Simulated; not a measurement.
# GeNH₇: geometry relaxation

The run: geometry relaxation of GeNH₇. Method and program: RKS LDA/def2-mTZVP.

The input holds or restrains some coordinates. It belongs to a series of runs on one base structure; here: pulled along the bonds that form and break, towards end B. Figures and captions count atoms from 1; the log counts them from 0 in places.

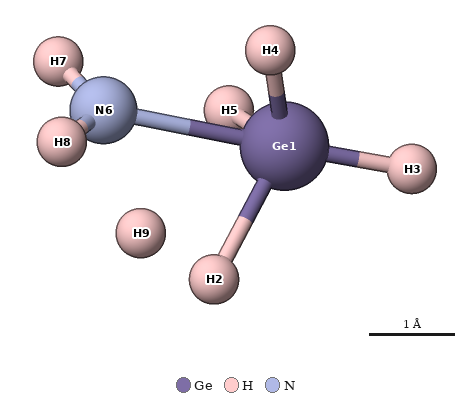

The input geometry (ball-and-stick view, seen at a tilt; atoms are numbered from 1 in the order of the input). Sticks mark near contacts. Bond lengths as drawn: Ge–H 1.55 to 1.90 Å, Ge–N 2.21 Å and H–N 1.06 Å.

## Key numbers

```tsv
quantity	value
outcome	converged under the restraints of the input
total energy	−58021.2343 eV
mean-field energy	−58021.2343 eV
largest force (length of the vector) at the end, held atoms and coordinates included	1.922 eV/Å
hardware	1 thread of Intel Xeon (Granite Rapids), 32 GiB of memory available, shared host
wall time	8.9 s
peak memory	0.14 GiB
```

## Input file
```yaml
crystal:
  periodic: [false, false, false]
  atoms:
    - { symbol: Ge, position_ang: [0.0, 0.0, 0.0] }
    - { symbol: H, position_ang: [0.0, 0.0, 1.9] }
    - { symbol: H, position_ang: [1.4616, 0.0, -0.5162] }
    - { symbol: H, position_ang: [-0.73, 1.2648, -0.5162] }
    - { symbol: H, position_ang: [-0.73, -1.2648, -0.5162] }
    - { symbol: "N", position_ang: [-2.0973, 0.0, 0.6969] }
    - { symbol: H, position_ang: [-2.8173, -0.6071, 0.2106] }
    - { symbol: H, position_ang: [-2.3831, 0.6071, 1.5174] }
    - { symbol: H, position_ang: [-1.0245, 0.0, 1.831] }
basis:
  gaussian: { orbitals: def2-mTZVP }
hamiltonian:
  xc: lda
relax:
  f_tol: 0.15
  max_steps: 25
  restrain:
    - { distance: [0, 5], at: 1.91, k: 30.0 }
    - { distance: [8, 1], at: 0.66, k: 30.0 }
    - { distance: [0, 1], at: 2.75, k: 30.0 }
    - { distance: [8, 5], at: 2.26, k: 30.0 }
```

Command:
```bash
dft run input.yaml --threads 1 --pin off --max-ram 2048MiB --backend cpu --events-out ev --progress --plain --runs-dir out
```

## What the program printed
```
The last accepted step is kept in [file] (removed where the run ends without a failure and the disk answers)
Engine: dft, x86_64-unknown-linux-gnu
Functional definition: SPW92
  exchange = slater_x
  correlation = pw_c
789 factors; their error is unknown
mean field evaluation 1: about -58004.8875 eV, gradient 8.2e1 eV
mean field evaluation 2: about -57913.6679 eV, gradient 1.6e2 eV
mean field evaluation 4: about -58015.7448 eV, gradient 2.2e1 eV
mean field evaluation 8: about -58017.5912 eV, gradient 8.7e-2 eV
mean field evaluation 16: about -58017.5677 eV, gradient 6.4e-5 eV
mean field -58017.56773581 eV, -2132.1062885711 hartree, gradient 6.4e-5 eV, S^2 0.000000; 0 other end points of the search recorded, 0 dependent functions left out
the calculation of the forces begins
reference -58017.56776948 eV, -2132.1062898084 hartree; 23, 23 occupied and 53, 53 virtual orbitals, 789 factors
relax step   1: F+E_penalty+E_count = -58017.56773581 eV  Δ(F+E_penalty+E_count) = +0.000e0 eV  max|allowed force component| = 2.633e0 eV/Å  E_restraint = 21.53293262 eV  max|allowed force component, restraints' pulls added| = 2.518e1 eV/Å  Δτ_max = 0.0000 Å  (26 SCF iters, accepted)
  distance Ge 0 - N 5 = 2.2101 Å
  distance H 8 - H 1 = 1.0268 Å
  distance Ge 0 - H 1 = 1.9000 Å
  distance H 8 - N 5 = 1.5611 Å
these checks for a lower state are left out or cut short: starts, cluster_reference, orbital_swaps, neighbouring_geometries, increment
789 factors; their error is unknown
mean field -58017.64154464 eV, -2132.1090009955 hartree, gradient 1.9e-5 eV, S^2 0.000000; 0 other end points of the search recorded, 0 dependent functions left out
[... from here on the field's lines of each further geometry are left out, up to the last ...]
relax step   2: F+E_penalty+E_count = -58017.64154464 eV  Δ(F+E_penalty+E_count) = -7.381e-2 eV  max|allowed force component| = 2.243e0 eV/Å  E_restraint = 8.03058564 eV  max|allowed force component, restraints' pulls added| = 1.449e1 eV/Å  Δτ_max = 0.1966 Å  (39 SCF iters, accepted)
relax step   3: F+E_penalty+E_count = -58018.12929989 eV  Δ(F+E_penalty+E_count) = -4.878e-1 eV  max|allowed force component| = 2.878e0 eV/Å  E_restraint = 1.40054343 eV  max|allowed force component, restraints' pulls added| = 7.049e0 eV/Å  Δτ_max = 0.1946 Å  (33 SCF iters, accepted)
relax step   4: F+E_penalty+E_count = -58019.34544779 eV  Δ(F+E_penalty+E_count) = -1.216e0 eV  max|allowed force component| = 3.099e0 eV/Å  E_restraint = 0.02578122 eV  max|allowed force component, restraints' pulls added| = 2.154e0 eV/Å  Δτ_max = 0.1944 Å  (33 SCF iters, accepted)
relax step   5: F+E_penalty+E_count = -58020.12024609 eV  Δ(F+E_penalty+E_count) = -7.748e-1 eV  max|allowed force component| = 2.411e0 eV/Å  E_restraint = 0.04441237 eV  max|allowed force component, restraints' pulls added| = 9.260e-1 eV/Å  Δτ_max = 0.1949 Å  (28 SCF iters, accepted)
relax step   6: F+E_penalty+E_count = -58020.61635780 eV  Δ(F+E_penalty+E_count) = -4.961e-1 eV  max|allowed force component| = 1.823e0 eV/Å  E_restraint = 0.07387238 eV  max|allowed force component, restraints' pulls added| = 7.126e-1 eV/Å  Δτ_max = 0.1949 Å  (27 SCF iters, accepted)
relax step   7: F+E_penalty+E_count = -58020.96065629 eV  Δ(F+E_penalty+E_count) = -3.443e-1 eV  max|allowed force component| = 1.515e0 eV/Å  E_restraint = 0.09192831 eV  max|allowed force component, restraints' pulls added| = 7.199e-1 eV/Å  Δτ_max = 0.1952 Å  (26 SCF iters, accepted)
relax step   8: F+E_penalty+E_count = -58021.15481121 eV  Δ(F+E_penalty+E_count) = -1.942e-1 eV  max|allowed force component| = 1.755e0 eV/Å  E_restraint = 0.08617467 eV  max|allowed force component, restraints' pulls added| = 2.664e-1 eV/Å  Δτ_max = 0.2000 Å  (26 SCF iters, accepted)
relax step   9: F+E_penalty+E_count = -58021.21607128 eV  Δ(F+E_penalty+E_count) = -6.126e-2 eV  max|allowed force component| = 1.866e0 eV/Å  E_restraint = 0.08427883 eV  max|allowed force component, restraints' pulls added| = 1.706e-1 eV/Å  Δτ_max = 0.2000 Å  (26 SCF iters, accepted)
relax step  10: F+E_penalty+E_count = -58021.23280139 eV  Δ(F+E_penalty+E_count) = -1.673e-2 eV  max|allowed force component| = 1.887e0 eV/Å  E_restraint = 0.07838290 eV  max|allowed force component, restraints' pulls added| = 1.194e-1 eV/Å  Δτ_max = 0.1557 Å  (25 SCF iters, accepted)
relax step  11: F+E_penalty+E_count = -58021.21942839 eV  Δ(F+E_penalty+E_count) = +1.337e-2 eV  max|allowed force component| = 1.628e0 eV/Å  E_restraint = 0.08657124 eV  max|allowed force component, restraints' pulls added| = 1.014e0 eV/Å  Δτ_max = 0.1982 Å  (26 SCF iters, rejected (line search))
relax step  12: F+E_penalty+E_count = -58021.23672789 eV  Δ(F+E_penalty+E_count) = -3.926e-3 eV  max|allowed force component| = 1.813e0 eV/Å  E_restraint = 0.07829737 eV  max|allowed force component, restraints' pulls added| = 1.545e-1 eV/Å  Δτ_max = 0.0520 Å  (26 SCF iters, accepted)
the calculation of the forces begins
reference -58021.23433852 eV, -2132.2410337355 hartree; 23, 23 occupied and 53, 53 virtual orbitals, 789 factors
relax step  13: F+E_penalty+E_count = -58021.23430366 eV  Δ(F+E_penalty+E_count) = +2.424e-3 eV  max|allowed force component| = 1.904e0 eV/Å  E_restraint = 0.07425669 eV  max|allowed force component, restraints' pulls added| = 1.158e-2 eV/Å  Δτ_max = 0.0586 Å  (26 SCF iters, accepted)
```

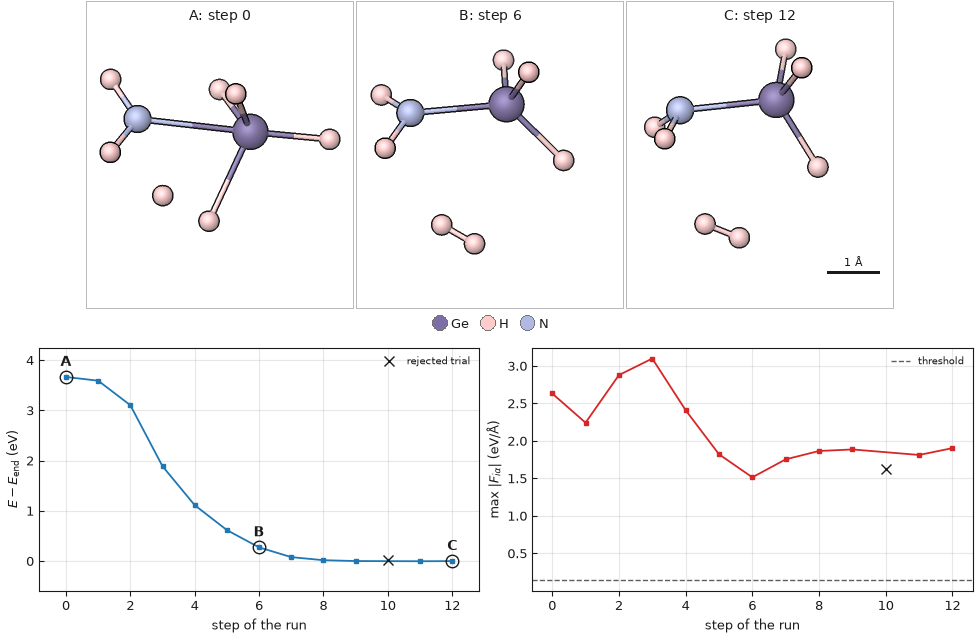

Frames of the restrained relaxation (ball-and-stick view, seen at a tilt) above the curves, on which the letters mark them (the first geometry is step 0 here and step 1 in the log).

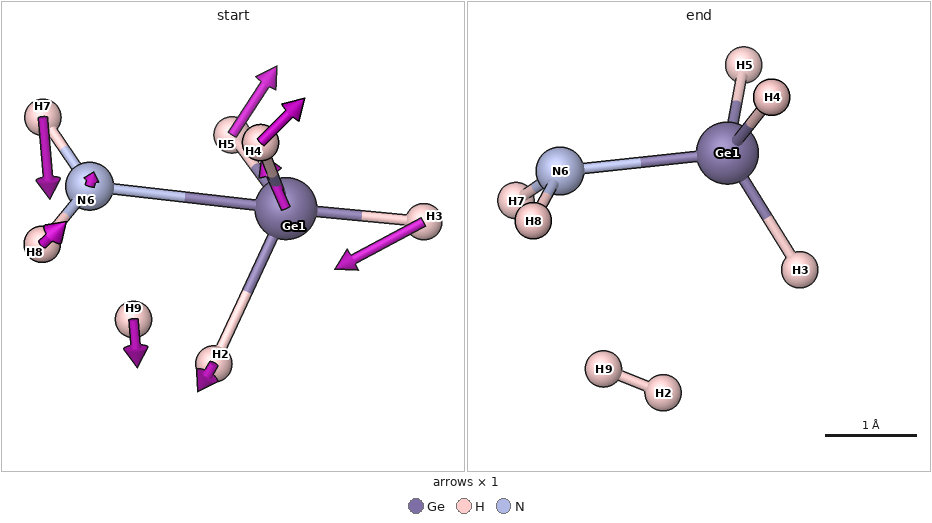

Before (left) and after (right) the restrained relaxation, at one scale (ball-and-stick view, seen at a tilt). The pink arrows give the displacements, at true length. The atom that moves furthest after the best rigid fit is H3 (1.13 Å). Largest moves by element: H 1.13 Å, Ge 0.68 Å, N 0.18 Å. Distances before and after: Ge1–H2 1.900 → 2.762 Å, Ge1–N6 2.210 → 1.879 Å, H2–H9 1.027 → 0.721 Å, N6–H7 1.060 → 1.022 Å. New bonds form: H2–H9 (1.03 → 0.72 Å). Among the angles that change: H3–Ge1–N6 178.9° → 116.3°, H4–Ge1–N6 70.0° → 105.6°, H5–Ge1–N6 70.0° → 105.2°. Over 12 geometry steps the energy falls by 3.667 eV. Largest force component: 2.6 eV/Å at the start, 1.9 eV/Å at the end. The line search rejected the trial step at point 10 (counted from 0) and went back. (Atoms are counted from 1 in the order of the input.)

```
  distance Ge 0 - N 5 = 1.8786 Å
  distance H 8 - H 1 = 0.7210 Å
  distance Ge 0 - H 1 = 2.7624 Å
  distance H 8 - N 5 = 2.2693 Å
789 factors; their error is unknown
mean field -58021.23430366 eV, -2132.2410324545 hartree, gradient 1.7e-5 eV, S^2 0.000000; 1 other end points of the search recorded, 0 dependent functions left out
the calculation of the forces begins
reference -58021.23433852 eV, -2132.2410337355 hartree; 23, 23 occupied and 53, 53 virtual orbitals, 789 factors
Total energy: -58021.23433852 eV, -2132.2410337355 hartree
Atom 0 at    -0.523468     0.062620    -0.444224 Å, force    -0.875860    -0.000586     0.121169 eV/Å
Atom 1 at    -0.003229    -0.144802     2.260830 Å, force     1.904172    -0.059399     0.254774 eV/Å
Atom 2 at     0.783645    -0.069596     0.379315 Å, force     0.000115     0.004858    -0.000468 eV/Å
Atom 3 at    -0.521104     1.409068    -1.189942 Å, force    -0.001446     0.002038     0.004309 eV/Å
Atom 4 at    -0.622235    -1.117880    -1.427252 Å, force     0.002288     0.002399    -0.003677 eV/Å
Atom 5 at    -2.128484     0.028716     0.531477 Å, force     0.628431     0.039593    -0.712946 eV/Å
Atom 6 at    -2.316461    -0.849417     1.020280 Å, force    -0.006325    -0.005884     0.003326 eV/Å
Atom 7 at    -2.266485     0.814216     1.171237 Å, force     0.002284     0.005779    -0.003886 eV/Å
Atom 8 at    -0.722779    -0.132925     2.305579 Å, force    -1.653660     0.011203     0.337398 eV/Å
Dipole moment:     0.070340    -0.019915     0.200957 e Å
```

## Trajectory as extended XYZ (Å, eV, eV/Å), 13 frames, from step=1 to step=13
```
9
Properties=species:S:1:pos:R:3:forces:R:3 step=1 energy=-58017.56774
Ge    0.0000    0.0000    0.0000   -1.9085   0.3796  -0.4117
H     0.0000    0.0000    1.9000    0.1808   0.1332  -0.7774
H     1.4616    0.0000   -0.5162    0.6306   0.0701   0.6984
H    -0.7300    1.2648   -0.5162    1.0001   0.2758  -0.4485
H    -0.7300   -1.2648   -0.5162    0.7880  -0.3191  -0.1438
N    -2.0973    0.0000    0.6969    0.3454   0.5311   2.6334
H    -2.8173   -0.6071    0.2106    0.4695   0.5117   1.4132
H    -2.3831    0.6071    1.5174   -1.2985   0.0035  -1.5453
H    -1.0245    0.0000    1.8310   -0.2075  -1.5860  -1.4184
9
Properties=species:S:1:pos:R:3:forces:R:3 step=2 energy=-58017.64154
Ge   -0.0917    0.0045   -0.1569   -2.2434   0.0814  -0.1878
H    -0.0497    0.0017    2.0902    0.4276   0.1560   0.2940
H     1.4616    0.0010   -0.5069   -0.0802  -0.0689   1.3587
H    -0.7269    1.2847   -0.5328    0.4103   1.2222  -1.0840
H    -0.7294   -1.2838   -0.5278    0.3244  -1.1215  -1.0304
N    -2.1070    0.0267    0.6084    0.4653   0.9227   2.1090
H    -2.8226   -0.6123    0.2181    0.2779   0.1813   0.4923
H    -2.3936    0.5993    1.4821   -0.0935  -0.8716  -1.7718
H    -0.8613   -0.0219    1.9329    0.5116  -0.5016  -0.1800
9
Properties=species:S:1:pos:R:3:forces:R:3 step=3 energy=-58018.12930
Ge   -0.2209    0.0058   -0.2865   -0.6492   0.0650   0.5102
H    -0.0452    0.0001    2.2494    2.8782   0.1638   1.1560
H     1.4395   -0.0027   -0.4625   -0.9205  -0.1976   1.1315
H    -0.7291    1.3247   -0.5670    0.2000   1.9859  -1.3458
H    -0.7315   -1.3214   -0.5644   -0.1128  -1.7433  -1.5209
N    -2.1105    0.0601    0.5074    0.3580   1.6231   2.2003
H    -2.8185   -0.6152    0.2125    0.1767  -0.5531   0.3917
H    -2.3766    0.5694    1.4439    0.2612  -1.1451  -2.0865
H    -0.7277   -0.0210    2.0745   -2.1916  -0.1987  -0.4365
9
Properties=species:S:1:pos:R:3:forces:R:3 step=4 energy=-58019.34545
Ge   -0.3436    0.0213   -0.3266   -0.8273   0.1353   0.0955
H     0.0053    0.0046    2.3982    3.0989   0.1903   1.2653
H     1.3180   -0.0363   -0.3440   -0.9935  -0.1163   1.0000
H    -0.6779    1.4523   -0.7045    0.5669   0.4501  -1.0541
H    -0.7347   -1.3986   -0.7365    0.1295  -0.1336  -1.0884
N    -2.1070    0.1141    0.4622   -0.4160   0.0980   1.5661
H    -2.7487   -0.6843    0.2814    0.7277   0.0715   0.3764
H    -2.3789    0.5574    1.3941    0.4377  -0.4701  -1.3572
H    -0.6530   -0.0305    2.1830   -2.7239  -0.2251  -0.8036
9
Properties=species:S:1:pos:R:3:forces:R:3 step=5 energy=-58020.12025
Ge   -0.4096    0.0393   -0.3252   -0.8401   0.1348  -0.2539
H     0.0433    0.0111    2.4096    2.4105   0.2334   0.9774
H     1.2065   -0.0508   -0.1847   -0.8075  -0.0564   0.9260
H    -0.5996    1.4829   -0.8543    0.3363  -0.1827  -0.6686
H    -0.7187   -1.3782   -0.8885    0.0674   0.3749  -0.7121
N    -2.1166    0.1050    0.5035    0.0548  -0.3614   0.4678
H    -2.7112   -0.7311    0.3567    0.5885   0.2201   0.2924
H    -2.3837    0.5726    1.3885    0.2918  -0.0949  -0.4885
H    -0.6310   -0.0509    2.2016   -2.1018  -0.2678  -0.5405
9
Properties=species:S:1:pos:R:3:forces:R:3 step=6 energy=-58020.61636
Ge   -0.4461    0.0498   -0.3372   -0.8596   0.1230  -0.2890
H     0.0752    0.0244    2.3800    1.8227   0.2439   0.6530
H     1.1127   -0.0593   -0.0141   -0.6649  -0.0252   0.7126
H    -0.5617    1.4639   -0.9735    0.2216  -0.3093  -0.4238
H    -0.7211   -1.3254   -1.0175    0.0659   0.4355  -0.4725
N    -2.1135    0.0902    0.5376    0.5807  -0.4060  -0.2909
H    -2.6774   -0.7573    0.4102    0.2678   0.0569   0.2436
H    -2.3631    0.5828    1.3925    0.1161   0.1568   0.0653
H    -0.6254   -0.0692    2.2294   -1.5503  -0.2757  -0.1983
9
Properties=species:S:1:pos:R:3:forces:R:3 step=7 energy=-58020.96066
Ge   -0.4753    0.0594   -0.3659   -0.8847   0.0438   0.0388
H     0.0976    0.0328    2.3375    1.5147   0.2370   0.4451
H     1.0089   -0.0645    0.1512   -0.5196   0.0026   0.4211
H    -0.5237    1.4278   -1.0803    0.1170  -0.1537  -0.2803
H    -0.7127   -1.2579   -1.1411    0.0336   0.2588  -0.3381
N    -2.1061    0.0687    0.5674    0.9353  -0.1679  -0.6593
H    -2.6525   -0.7840    0.4698    0.0163  -0.1104   0.2097
H    -2.3365    0.6008    1.3994    0.0624   0.1549   0.1255
H    -0.6204   -0.0830    2.2693   -1.2748  -0.2649   0.0375
9
Properties=species:S:1:pos:R:3:forces:R:3 step=8 energy=-58021.15481
Ge   -0.4911    0.0623   -0.3909   -1.0834   0.0304   0.0417
H     0.1011    0.0039    2.3079    1.7549   0.2899   0.3887
H     0.9005   -0.0537    0.2953   -0.2150  -0.0403   0.1812
H    -0.4909    1.4086   -1.1511    0.0215  -0.1092  -0.0724
H    -0.7076   -1.1854   -1.2779    0.0936   0.1577  -0.0986
N    -2.0902    0.0368    0.5853    0.9173  -0.0132  -0.7376
H    -2.5831   -0.8512    0.6450    0.0078  -0.0015   0.1552
H    -2.3484    0.7103    1.3022    0.0599  -0.0009   0.0131
H    -0.6108   -0.1317    2.2916   -1.5566  -0.3129   0.1288
9
Properties=species:S:1:pos:R:3:forces:R:3 step=9 energy=-58021.21607
Ge   -0.5077    0.0640   -0.4243   -1.0000   0.0323   0.1634
H     0.0599   -0.0476    2.2774    1.8660   0.2077   0.2814
H     0.8215   -0.0488    0.3652   -0.0373  -0.0395   0.0373
H    -0.4873    1.3999   -1.1963   -0.0241  -0.0416   0.0061
H    -0.6717   -1.1432   -1.3670    0.0601   0.0318  -0.0263
N    -2.0922    0.0356    0.5710    0.7226  -0.0744  -0.9549
H    -2.4857   -0.8711    0.8185    0.0499   0.0209   0.0849
H    -2.3030    0.7605    1.2484    0.0060   0.1075   0.1417
H    -0.6545   -0.1493    2.3143   -1.6431  -0.2446   0.2663
9
Properties=species:S:1:pos:R:3:forces:R:3 step=10 energy=-58021.23280
Ge   -0.5193    0.0630   -0.4345   -0.8929   0.0923   0.1145
H     0.0221   -0.1029    2.2693    1.8866   0.0552   0.2922
H     0.7925   -0.0584    0.3835   -0.0115  -0.0141  -0.0086
H    -0.5083    1.3994   -1.2011    0.0044  -0.0114   0.0097
H    -0.6441   -1.1285   -1.3998    0.0189  -0.0123  -0.0099
N    -2.1204    0.0436    0.5420    0.6787  -0.0186  -0.8690
H    -2.3754   -0.8654    0.9282   -0.0355  -0.0086   0.1117
H    -2.2698    0.7904    1.2195    0.0105   0.0224   0.0661
H    -0.6979   -0.1411    2.3001   -1.6593  -0.1049   0.2932
9
Properties=species:S:1:pos:R:3:forces:R:3 step=11 energy=-58021.21943 accepted=F
Ge   -0.5271    0.0712   -0.4565   -0.8390  -0.0194   0.0969
H    -0.0403   -0.1846    2.2535    1.6284  -0.1192   0.2144
H     0.7769   -0.0543    0.3719    0.0159   0.0019   0.0183
H    -0.5201    1.4096   -1.2149   -0.0152   0.0167   0.0069
H    -0.6219   -1.1152   -1.4335    0.0117   0.0048   0.0069
N    -2.1332    0.0349    0.5220    0.4611  -0.8470   0.0006
H    -2.2468   -0.8549    1.0787    0.0631   1.0144  -0.6368
H    -2.2452    0.8320    1.1613   -0.0010  -0.1195  -0.0910
H    -0.7629   -0.1388    2.3249   -1.3250   0.0673   0.3837
9
Properties=species:S:1:pos:R:3:forces:R:3 step=12 energy=-58021.23673
Ge   -0.5237    0.0656   -0.4437   -0.8765  -0.0102   0.1337
H     0.0020   -0.1324    2.2608    1.8132  -0.0513   0.2564
H     0.7828   -0.0617    0.3816    0.0012   0.0039  -0.0034
H    -0.5141    1.4036   -1.2046   -0.0055   0.0055   0.0108
H    -0.6257   -1.1243   -1.4155   -0.0043   0.0067  -0.0013
N    -2.1273    0.0376    0.5347    0.6198   0.0308  -0.7129
H    -2.3488   -0.8600    0.9726    0.0185   0.0231   0.0071
H    -2.2461    0.7928    1.2138   -0.0034  -0.0039  -0.0259
H    -0.7196   -0.1211    2.3077   -1.5629  -0.0045   0.3354
9
Properties=species:S:1:pos:R:3:forces:R:3 step=13 energy=-58021.23430
Ge   -0.5235    0.0626   -0.4442   -0.8759  -0.0006   0.1212
H    -0.0032   -0.1448    2.2608    1.9042  -0.0594   0.2548
H     0.7836   -0.0696    0.3793    0.0001   0.0049  -0.0005
H    -0.5211    1.4091   -1.1899   -0.0014   0.0020   0.0043
H    -0.6222   -1.1179   -1.4273    0.0023   0.0024  -0.0037
N    -2.1285    0.0287    0.5315    0.6284   0.0396  -0.7129
H    -2.3165   -0.8494    1.0203   -0.0063  -0.0059   0.0033
H    -2.2665    0.8142    1.1712    0.0023   0.0058  -0.0039
H    -0.7228   -0.1329    2.3056   -1.6537   0.0112   0.3374
```
